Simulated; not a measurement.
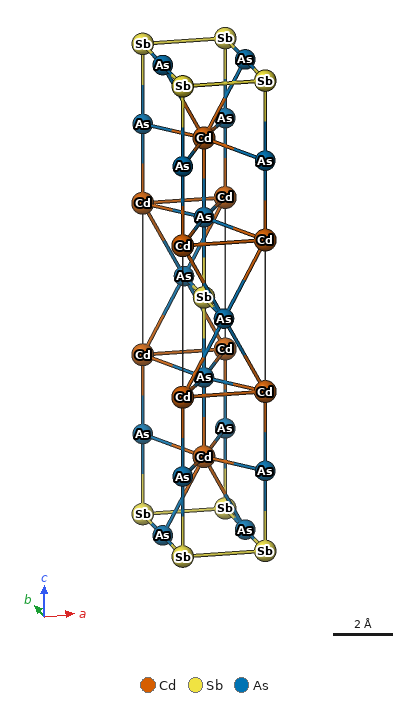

The structure (ball-and-stick view of the cell 2 times as large as that of the calculation, set on its symmetry axes, seen slightly off an axis). An atom can appear more than once, as a periodic image.

## Run report: Cd2SbAs3, single-point calculation

Cd2SbAs3 (Immm, 6 atoms in the cell), computed with DFT, r2SCAN+rVV10, plane waves, PAW, no spin polarisation.

The structure was built on a prototype by a generator; it need not be a known phase. The geometry comes from this level: r2scan-rvv10.

**The input**
```yaml
crystal:
  lattice:
    - [-1.4470295961, 2.7496737701, 8.3022612635]
    - [1.4470295961, -2.7496737701, 8.3022612635]
    - [1.4470295961, 2.7496737701, -8.3022612635]
  atoms:
    - { symbol: Cd, position: [0.6610795171, 0.6610795171, 0.0] }
    - { symbol: Cd, position: [0.3389204829, 0.3389204829, 0.0] }
    - { symbol: Sb, position: [0.0, 0.0, 0.0] }
    - { symbol: As, position: [0.8297525315, 0.8297525315, 0.0] }
    - { symbol: As, position: [0.1702474685, 0.1702474685, 0.0] }
    - { symbol: As, position: [0.5, 0.0, 0.5] }
kpoints:
  mp_grid: { grid: [12, 12, 12] }
  band_path:
    path:
      - [0.0, 0.0, 0.0]
      - [0.5, 0.5, -0.5]
      - [0.25759455, 0.74240545, -0.25759455]
      - [-0.25759455, 0.25759455, 0.25759455]
      - [0.2774226587, -0.2774226587, 0.2774226587]
      - [0.7225773413, 0.2774226587, -0.2774226587]
      - [0.0, 0.5, 0.0]
      - [0.25, 0.25, 0.25]
      - [0.5, 0.0, 0.0]
    npoints: 1
hamiltonian:
  xc: r2scan
  dispersion: rvv10
scf:
  occupations: { method: fermi_dirac, width: 0.03 }
  n_extra_bands: 5
output:
  forces: true
  stress: true
  eigenvalues: true
```

Hardware: 2 threads of Intel Xeon (Granite Rapids), 32 GiB of memory available, shared host.

Command:
```bash
dft run input.yaml --threads 2 --pin off --max-ram 2211MiB --backend cpu --events-out ev --progress --plain --runs-dir out
```

**What the program printed**
```
basis.fft_grid_basis auto: the FFT boxes are laid along the combinations [[1, 0, 1], [0, 1, 1], [0, 0, 1]] of the cell's own vectors, 5.499, 2.894 and 8.865 Å long. The dense box has 45×24×75 points. Along the cell's own vectors, as sized, it would have 75×75×75, 5.21 times as many. Of the 8 symmetry operations that the crystal satisfies within crystal.symmetry.tolerance (time reversal apart; of a slab, those that keep its plane) the dense box along the cell's own vectors carries 8, and the one as laid loses 6 of those. basis.fft_grid_basis: typed keeps the cell's own vectors: state it where this run's energies or levels are differenced outside the engine with another run's, or held beside a run that keeps those vectors.
scf.n_extra_bands = 5 over 50 filled bands (N_el = 100.0): the run solves 55 bands
Engine: dft, x86_64-unknown-linux-gnu
Pseudopotentials: kind: paw
Pseudopotential: Cd, paw, valence charge 20, recommended cutoff 500 eV (meta_gga), Cd.paw
Pseudopotential: Sb, paw, valence charge 15, recommended cutoff 500 eV (meta_gga), Sb.paw
Pseudopotential: As, paw, valence charge 15, recommended cutoff 500 eV (meta_gga), As.paw
Functional definition: r2SCAN+rVV10
  parameter k0 = 0.174
  parameter k1 = 0.065
  parameter a1 = 4.9479
  exchange = r2scan_x(k0 = k0, k1 = k1, a1 = a1)
  correlation = r2scan_c + rvv10(11.95, 0.0093)
Crystal: 6 atoms, lattice volume = 132.134 Å³
Basis set: ecut = 500 eV, 3373 PW (Γ), FFT grids on a1+a3, a2+a3, a3, exchange–correlation on 180×96×300 points (64 copies of the dense FFT grid, shifted against one another)
Bands: 55, of which v1, the nominal top of the filled ones, is band 50 counted from 1 (49 counted from 0)
Symmetry: 8 space group operations
Space group: Immm (ITA 71), of the structure as read, at distance tolerance 5.1e-5 Å
k-points: 280 of 1728
Non-local potential: Cd, projectors of the file, l = 0: 3, l = 1: 2, l = 2: 2, l = 3: 1
Non-local potential: Sb, projectors of the file, l = 0: 2, l = 1: 2, l = 2: 2, l = 3: 2
Non-local potential: As, projectors of the file, l = 0: 2, l = 1: 2, l = 2: 3, l = 3: 1
PAW form: soft (Blöchl's): semilocal exchange-correlation on the pseudo side does not see the compensation charge
rVV10 density: all electrons in the spheres
PAW frozen core: Cd, regenerated for the run's functional (the file was generated under x = pbe(κ = 0.804, μ = 0.2195149727645171), c = pbe(β = 0.06672455060314922))
PAW frozen core: Sb, regenerated for the run's functional (the file was generated under x = pbe(κ = 0.804, μ = 0.2195149727645171), c = pbe(β = 0.06672455060314922))
PAW frozen core: As, regenerated for the run's functional (the file was generated under x = pbe(κ = 0.804, μ = 0.2195149727645171), c = pbe(β = 0.06672455060314922))
PAW one-centre angular grid: Cd, 590 points (default); XC on 160 Gauss nodes
PAW one-centre angular grid: Sb, 590 points (default); XC on 160 Gauss nodes
PAW one-centre angular grid: As, 590 points (default); XC on 160 Gauss nodes
Initial density: superposition of atomic densities (neutral atoms: chi_scale 0, normalization atom), corrected by the library's trained network
Initial wavefunctions: pseudopotential atomic-orbital guess
Functional: x = r2scan, c = r2scan + rvv10(b = 11.95, C = 0.0093); τ floored in thin density (d = 2e-4 eV/Å³)
SCF iter   1: F=—  HF=-37619.066773 eV  |F-HF|=—  |Δ(HF+E_count)|=         —  Δρ=5.52e-3  dr2=6.66e-2  dr2_τ=1.92e-2  ethr=1.77e-3  ⟨swp⟩=6.1  Hψ=54593  notcnv=0
preconditioner: auto → Kerker (q_TF=auto, 2.604 Å⁻¹)  [metal: Δε(μ)=0.001 eV  Ē_g=9.472 eV  σ=0.030 eV  W_gap=0.01  n_scr=44 (ndim 8)  ℏωp=21.4 eV  f_vac=0.000  D(μ)=3.00/eV (n_scr^D=12)]
SCF iter   2: F=—  HF=-37619.106574 eV  |F-HF|=—  |Δ(HF+E_count)|=   3.98e-2  Δρ=3.54e-3  dr2=2.83e-2  dr2_τ=7.34e-4  ethr=6.66e-5  ⟨swp⟩=2.1  Hψ=30392  notcnv=0  defer=155
SCF iter   3: F=—  HF=-37619.105464 eV  |F-HF|=—  |Δ(HF+E_count)|=   1.11e-3  Δρ=1.43e-3  dr2=6.64e-3  dr2_τ=8.02e-5  ethr=2.83e-5  ⟨swp⟩=2.0  Hψ=17171  notcnv=0  defer=155
SCF iter   4: F=—  HF=-37619.105021 eV  |F-HF|=—  |Δ(HF+E_count)|=   4.42e-4  Δρ=5.03e-4  dr2=3.68e-4  dr2_τ=1.14e-5  ethr=6.64e-6  ⟨swp⟩=2.0  Hψ=22273  notcnv=0  defer=155
SCF iter   5: F=—  HF=-37619.105114 eV  |F-HF|=—  |Δ(HF+E_count)|=   9.23e-5  Δρ=1.25e-4  dr2=6.79e-5  dr2_τ=5.60e-7  ethr=3.68e-7  ⟨swp⟩=2.0  Hψ=27006  notcnv=0  defer=155
SCF iter   6: F=—  HF=-37619.105148 eV  |F-HF|=—  |Δ(HF+E_count)|=   3.43e-5  Δρ=5.91e-5  dr2=8.25e-6  dr2_τ=1.93e-7  ethr=6.79e-8  ⟨swp⟩=2.0  Hψ=27105  notcnv=0  defer=155
SCF iter   7: F=—  HF=-37619.105148 eV  |F-HF|=—  |Δ(HF+E_count)|=   5.13e-7  Δρ=2.73e-5  dr2=1.82e-6  dr2_τ=1.62e-8  ethr=8.25e-9  ⟨swp⟩=2.0  Hψ=27016  notcnv=0  defer=155
SCF iter   8: F=—  HF=-37619.105148 eV  |F-HF|=—  |Δ(HF+E_count)|=   2.28e-7  Δρ=8.40e-6  dr2=3.95e-7  dr2_τ=4.12e-9  ethr=1.82e-9  ⟨swp⟩=2.0  Hψ=21350  notcnv=0  defer=155
SCF iter   9: F=-37619.105148 eV  HF=-37619.105148 eV  |F-HF|=4.07e-8  |Δ(HF+E_count)|=   1.73e-8  Δρ=3.43e-6  dr2=5.36e-8  dr2_τ=4.72e-10  ethr=1.00e-10  ⟨swp⟩=5.9  Hψ=55377  notcnv=0
SCF 1 converged in 9 iterations: F = -37619.105148 eV  dr2 = 5.36e-8
  greatest PAW one-centre occupation: 1.001 electrons in one spin orbital (limit 2), on the Cd atom at site 1 (counted from 0), in its partial waves of l = 1
```

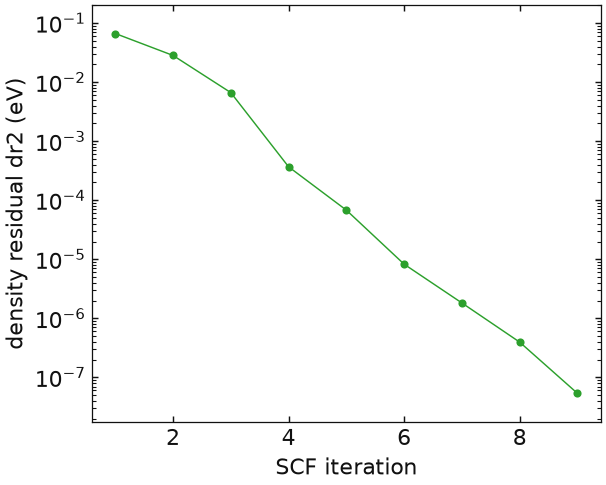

Convergence of the self-consistent field: density residual dr2 against the SCF iteration. The residual falls at every step.

```
NSCF: frozen V_eff on 9 k-points
SCF converged after 9 iterations
Free energy (F): -37619.105148 eV
Harris-Foulkes:  -37619.105148 eV  (|F-HF|=4.07e-8)
Internal energy: -37619.096597 eV  (E = F + TS)
E sigma→0 (E₀):  -37619.100872 eV
Entropy (-TS):   -0.008551 eV (-1.425 meV/atom)
Fermi energy:    12.095465 eV
--- Per-component energies (eV) ---
  E_band       = -1717.932292
  E_kinetic    = 1525.515321
  E_local      = -12495.009808  (includes V_loc(G=0)·N_el)
  E_nonlocal   = -1580.022711
  E_hartree    = 6293.883935
  E_xc         = -677.936075
  E_vxc        = -846.591562  (∫ρ·V_xc dr)
  E_paw        = -18354.387315  (= ΣΔE_a)
  E_vpaw       = -964.587102  (= ΣTr[D̂ρ^β])
  E_aug_tail   = -0.000002  (compensation charges beyond the density's cutoff)
  E_vtau       = 54.991200  (kinetic-family band-sum trace: ∫τ·v_τ [+ j·A + Jᵃ·Aᵃ] dr)
  E_ewald      = -12326.144215
  E_core_change = -4.995728  (= ΣΔE_core)
  E_smearing   = -0.008551  (= −TS)
  E_closure    = 0.000000  (closes the sum)
  Σ components = -37619.105148   (vs F -37619.105148, Δ=0.00e0)
--- Forces (eV/Å), atoms counted from 1 ---
  atom   1  Cd     0.00000000     0.00000000     0.02335192
  atom   2  Cd     0.00000000     0.00000000    -0.02335192
  atom   3  Sb     0.00000000     0.00000000     0.00000000
  atom   4  As     0.00000000     0.00000000     0.00300051
  atom   5  As     0.00000000     0.00000000    -0.00300051
  atom   6  As     0.00000000     0.00000000     0.00000000
  max |Σ_I F_I| component: 4.34e-19 eV/Å
--- Stress (GPa, compression-positive) ---
        0.702051       0.000000       0.000000
        0.000000       0.283088       0.000000
        0.000000       0.000000      -0.195566
  P = ⅓ Tr σ = 0.2632 GPa (2.632 kbar)
--- Band table (eV; the first three rows and the last of 280) ---
  k-point 0: bands = ["-93.6770", "-93.6770", "-53.8308", "-53.8308", "-53.8088", "-53.8087", "-53.8016", "-53.8015", "-24.5697", "-24.5272", "-24.5037", "-24.4976", "-24.4924", "-24.2542", "-24.2540", "-24.2105", "-24.2103", "-24.1995", "-24.1992", "-24.1859", "-24.1859", "-24.1797", "-24.1786", "-18.2980", "-18.1428", "-18.1239", "-18.0590", "-18.0431", "-2.1075", "-0.2281", "-0.2210", "2.1055", "2.1061", "2.1118", "2.8718", "2.9566", "3.0746", "3.1653", "3.2641", "3.2728", "3.2824", "3.2930", "5.8302", "6.3674", "7.8592", "8.7471", "8.9567", "9.6638", "10.6427", "10.8611", "15.8438", "16.0862", "16.6604", "16.7998", "17.1642"]
  k-point 1: bands = ["-93.6768", "-93.6768", "-53.8344", "-53.8344", "-53.8085", "-53.8084", "-53.8013", "-53.8012", "-24.5663", "-24.5283", "-24.5049", "-24.4971", "-24.4923", "-24.2506", "-24.2505", "-24.2116", "-24.2114", "-24.2006", "-24.2003", "-24.1858", "-24.1858", "-24.1796", "-24.1785", "-18.2756", "-18.1419", "-18.1232", "-18.0666", "-18.0506", "-1.9572", "-0.1145", "-0.1080", "2.0865", "2.1970", "2.2051", "2.8799", "2.9643", "3.0623", "3.1233", "3.2166", "3.2211", "3.2429", "3.2582", "6.1908", "6.2936", "8.1941", "8.5764", "9.0847", "9.9387", "10.8236", "11.2315", "14.5971", "15.5179", "16.1009", "16.2693", "16.8546"]
  k-point 2: bands = ["-93.6762", "-93.6762", "-53.8443", "-53.8443", "-53.8077", "-53.8076", "-53.8005", "-53.8005", "-24.5572", "-24.5313", "-24.5079", "-24.4958", "-24.4920", "-24.2408", "-24.2407", "-24.2146", "-24.2145", "-24.2035", "-24.2033", "-24.1855", "-24.1854", "-24.1792", "-24.1783", "-18.2148", "-18.1388", "-18.1212", "-18.0873", "-18.0711", "-1.5128", "0.2075", "0.2104", "2.1121", "2.4464", "2.4708", "2.9030", "2.9481", "2.9734", "3.0501", "3.0525", "3.1006", "3.2169", "3.2271", "6.3167", "7.1531", "8.4313", "8.7640", "9.5631", "10.4413", "11.3807", "11.9452", "12.7370", "13.4982", "14.0121", "16.0956", "16.6116"]
  k-point 279: bands = ["-93.6770", "-93.6770", "-53.8308", "-53.8308", "-53.8088", "-53.8087", "-53.8016", "-53.8015", "-24.5697", "-24.5272", "-24.5037", "-24.4976", "-24.4924", "-24.2541", "-24.2541", "-24.2105", "-24.2103", "-24.1994", "-24.1993", "-24.1863", "-24.1855", "-24.1797", "-24.1786", "-18.2980", "-18.1428", "-18.1239", "-18.0590", "-18.0431", "-2.0123", "-0.7004", "-0.0194", "2.0817", "2.1087", "2.5803", "2.8106", "2.8392", "3.0004", "3.2598", "3.2771", "3.2824", "3.2930", "3.5491", "5.7199", "6.2912", "7.5011", "8.0848", "8.3938", "9.0970", "12.6718", "12.9209", "14.7191", "15.7267", "16.5670", "16.9084", "17.0933"]
```

**Summary**

| quantity | value |
| --- | --- |
| outcome | converged |
| space group (tolerance 0.01 Å) | Immm (71) |
| electrons treated | 100 |
| free energy | −37619.1051 eV |
| Fermi energy | 12.095 eV |
| band gap | none (metallic) |
| pressure | 0.26 GPa |
| largest force (length of the vector) | 0.023 eV/Å |
| wall time | 70 s (CPU time 2.3 min) |
| peak memory | 1.9 GiB |
